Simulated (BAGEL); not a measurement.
**One shape, several levels: triplet BNH2BrF**

We compute a comparison of 3 runs (UHF/STO-3G, ROHF/6-31G*, ROHF/def2-SVP) of triplet BNH2BrF. 

The results are computed with BAGEL 1.2.2.

4 further runs of the same task are left out: 3 that didn't finish, 1 set aside as unsound or not needed.

### 1 The system as given

The species is BNH2BrF (6 atoms), meant as a triplet with charge 0. As SMILES of the parent species, `NB(F)Br`. The shape is that of a PBE0-D4/def2-TZVP optimisation. That shape belongs to the parent species and isn't relaxed for this state.

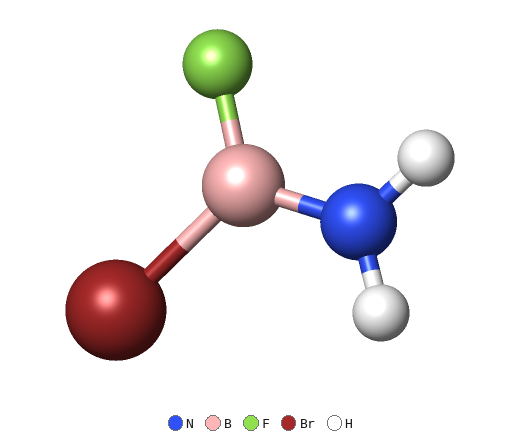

The structure, seen from a chosen angle (nitrogen blue, boron pink, fluorine green, bromine red, hydrogen white).

### 2 The energy at UHF/STO-3G (density fitting with qzvpp-jkfit) (run 1)

File hf.json:

```json
{ "bagel": [

{
  "title": "molecule",
  "basis": "sto-3g",
  "df_basis": "qzvpp-jkfit",
  "angstrom": true,
  "geometry": [
    { "atom": "N", "xyz": [    0.051400,    0.776500,    0.110600 ] },
    { "atom": "B", "xyz": [    0.041900,   -0.607000,    0.035200 ] },
    { "atom": "F", "xyz": [    0.559500,   -1.347200,    1.006100 ] },
    { "atom": "Br", "xyz": [   -0.726000,   -1.512100,   -1.487700 ] },
    { "atom": "H", "xyz": [   -0.332500,    1.362900,   -0.607500 ] },
    { "atom": "H", "xyz": [    0.447700,    1.262900,    0.897000 ] }
  ]
},
{
  "title": "uhf",
  "nopen": 2
},
{
  "title": "print",
  "file": "orbitals.molden",
  "orbitals": true
}

]}
```

Launch:

```bash
$ BAGEL_NUM_THREADS=1 BAGEL hf.json > hf.out
```

What it wrote:

```text
* using 1 threads per process

  ===============================================================
  ===============================================================

  *** Geometry ***

  { "atom" : "N", "xyz" : [      0.097132,      1.467372,      0.209004 ] },
  { "atom" : "B", "xyz" : [      0.079180,     -1.147064,      0.066518 ] },
  { "atom" : "F", "xyz" : [      1.057302,     -2.545839,      1.901253 ] },
  { "atom" : "Br", "xyz" : [     -1.371941,     -2.857455,     -2.811346 ] },
  { "atom" : "H", "xyz" : [     -0.628334,      2.575508,     -1.148009 ] },
  { "atom" : "H", "xyz" : [      0.846030,      2.386535,      1.695084 ] },

  Number of auxiliary basis functions:      531

  Since a DF basis is specified, we compute 2- and 3-index integrals:
    o Being stored without compression. Storage requirement is 0.005 GB

  Number of basis functions:       35
  Number of electrons      :       58

    * METHOD: MOLECULE                             0.22

  *** Open-shell HF ***

  === Nuclear Repulsion ===
   221.8696990920

      * DIIS with orbital gradients will be used.

  === UHF iteration (sto-3g) ===
      0      -2721.77661101          0.02312737           0.06
      1      -2721.84476498          0.00593614           0.05
      2      -2721.85030932          0.00177676           0.06
[... 10 lines of this table left out ...]
     13      -2721.85182351          0.00000000           0.05
    * SCF iteration converged.

    * S^2 (UHF) is 2.0178

    * Permanent dipole moment:
           (   -0.283112,    -2.881179,    -0.666512) a.u.

    * METHOD: UHF                                  0.96

    * METHOD: PRINT                                0.00

  ===============================================================
```

It took 1.3 s on 1 thread of Intel Xeon 6975P-C (Granite Rapids), shared host.

### 3 The energy at ROHF/6-31G(d) (density fitting with qzvpp-jkfit, spherical functions) (run 2)

File job.json:

```json
{ "bagel" : [

{
  "title" : "molecule",
  "basis" : "6-31gs.json",
  "df_basis" : "qzvpp-jkfit",
  "angstrom" : true,
  "geometry" : [
    { "atom" : "N", "xyz" : [       0.051400,       0.776500,       0.110600 ] },
    { "atom" : "B", "xyz" : [       0.041900,      -0.607000,       0.035200 ] },
    { "atom" : "F", "xyz" : [       0.559500,      -1.347200,       1.006100 ] },
    { "atom" : "Br", "xyz" : [      -0.726000,      -1.512100,      -1.487700 ] },
    { "atom" : "H", "xyz" : [      -0.332500,       1.362900,      -0.607500 ] },
    { "atom" : "H", "xyz" : [       0.447700,       1.262900,       0.897000 ] }
  ]
},

{ "title" : "rohf", "nopen" : 2 },

{ "title" : "print", "file" : "orbitals.molden", "orbitals" : true }

]}
```

The basis set 6-31G* is read from a file made from the Basis Set Exchange's data (not shown).

Launch:

```bash
$ BAGEL_NUM_THREADS=1 BAGEL job.json > job.out
```

What it wrote:

```text
* using 1 threads per process

  ===============================================================
  ===============================================================

  *** Geometry ***

  { "atom" : "N", "xyz" : [      0.097132,      1.467372,      0.209004 ] },
  { "atom" : "B", "xyz" : [      0.079180,     -1.147064,      0.066518 ] },
  { "atom" : "F", "xyz" : [      1.057302,     -2.545839,      1.901253 ] },
  { "atom" : "Br", "xyz" : [     -1.371941,     -2.857455,     -2.811346 ] },
  { "atom" : "H", "xyz" : [     -0.628334,      2.575508,     -1.148009 ] },
  { "atom" : "H", "xyz" : [      0.846030,      2.386535,      1.695084 ] },

  Number of auxiliary basis functions:      531

  Since a DF basis is specified, we compute 2- and 3-index integrals:
    o Being stored without compression. Storage requirement is 0.026 GB

  Number of basis functions:       78
  Number of electrons      :       58

    * METHOD: MOLECULE                             0.28

  *** Open-shell HF ***

  === Nuclear Repulsion ===
   221.8696990920

      * DIIS with orbital gradients will be used.

  === ROHF iteration (6-31gs.json) ===
      0      -2751.42333847          0.03941030           0.17
      1      -2751.53775969          0.02986855           0.17
      2      -2751.59090239          0.02181374           0.16
[... 38 lines of this table left out ...]
     41      -2751.67762051          0.00000001           0.15
    * SCF iteration converged.

    * S^2 (ROHF) is 2.0000

    * Permanent dipole moment:
           (    0.032022,    -0.974932,     0.021406) a.u.

    * METHOD: ROHF                                 6.81

    * METHOD: PRINT                                0.01

  ===============================================================
```

Wall time 7.5 s (1 thread of Intel Xeon 6975P-C (Granite Rapids), shared host); peak memory 0.13 GiB.

### 4 The energy at ROHF/def2-SVP (density fitting with qzvpp-jkfit) (run 3)

Changes to job.json since step 3:

```diff
@@ -4,3 +4,3 @@
   "title" : "molecule",
-  "basis" : "6-31gs.json",
+  "basis" : "svp",
   "df_basis" : "qzvpp-jkfit",
@@ -17,5 +17,12 @@
 
-{ "title" : "rohf", "nopen" : 2 },
+{
+  "title" : "rohf",
+  "nopen" : 2
+},
 
-{ "title" : "print", "file" : "orbitals.molden", "orbitals" : true }
+{
+  "title" : "print",
+  "file" : "orbitals.molden",
+  "orbitals" : true
+}
```

Launch:

```bash
$ BAGEL_NUM_THREADS=1 BAGEL job.json > job.out
```

What it wrote:

```text
* using 1 threads per process

  ===============================================================
  ===============================================================

  *** Geometry ***

  { "atom" : "N", "xyz" : [      0.097132,      1.467372,      0.209004 ] },
  { "atom" : "B", "xyz" : [      0.079180,     -1.147064,      0.066518 ] },
  { "atom" : "F", "xyz" : [      1.057302,     -2.545839,      1.901253 ] },
  { "atom" : "Br", "xyz" : [     -1.371941,     -2.857455,     -2.811346 ] },
  { "atom" : "H", "xyz" : [     -0.628334,      2.575508,     -1.148009 ] },
  { "atom" : "H", "xyz" : [      0.846030,      2.386535,      1.695084 ] },

  Number of auxiliary basis functions:      531

  Since a DF basis is specified, we compute 2- and 3-index integrals:
    o Being stored without compression. Storage requirement is 0.030 GB

  Number of basis functions:       84
  Number of electrons      :       58

    * METHOD: MOLECULE                             0.21

  *** Open-shell HF ***

  === Nuclear Repulsion ===
   221.8696990920

      * DIIS with orbital gradients will be used.

  === ROHF iteration (svp) ===
      0      -2751.22891367          0.04079838           0.14
      1      -2751.41058053          0.03007385           0.15
      2      -2751.47829856          0.01754100           0.14
[... 73 lines of this table left out ...]
     76      -2751.53443472          0.00000001           0.18
    * SCF iteration converged.

    * S^2 (ROHF) is 2.0000

    * Permanent dipole moment:
           (    0.308815,    -0.617858,     0.571630) a.u.

    * METHOD: ROHF                                12.89

    * METHOD: PRINT                                0.01

  ===============================================================
```

Run time: 14 s. Hardware: 1 thread of Intel Xeon 6975P-C (Granite Rapids), shared host; peak memory 0.14 GiB.

### 5 Overview of the runs

```
run                                                                level   energy (Eh)  dipole moment (D)   ⟨S²⟩  wall time
  1                        UHF/STO-3G (density fitting with qzvpp-jkfit)  -2721.851824               7.55  2.018      1.3 s
  2  ROHF/6-31G* (density fitting with qzvpp-jkfit, spherical functions)  -2751.677621               2.48  2.000      7.5 s
  3                     ROHF/def2-SVP (density fitting with qzvpp-jkfit)  -2751.534435               2.28  2.000       14 s
```

### 6 What came out

```
            quantity           value
 run 3: total energy  -2751.53443 Eh
run 3: dipole moment          2.28 D
         run 3: ⟨S²⟩           2.000
```

In words: The dipole moment (its size) runs from 2.28 D (ROHF/def2-SVP) to 7.55 D (UHF/STO-3G). The two ends differ in method and basis. So wide a spread suggests that the runs ended on unlike SCF solutions, not only an effect of the method. In run 1 the basis is minimal, so the values are rough. All runs together took 22 s, the longest 14 s.
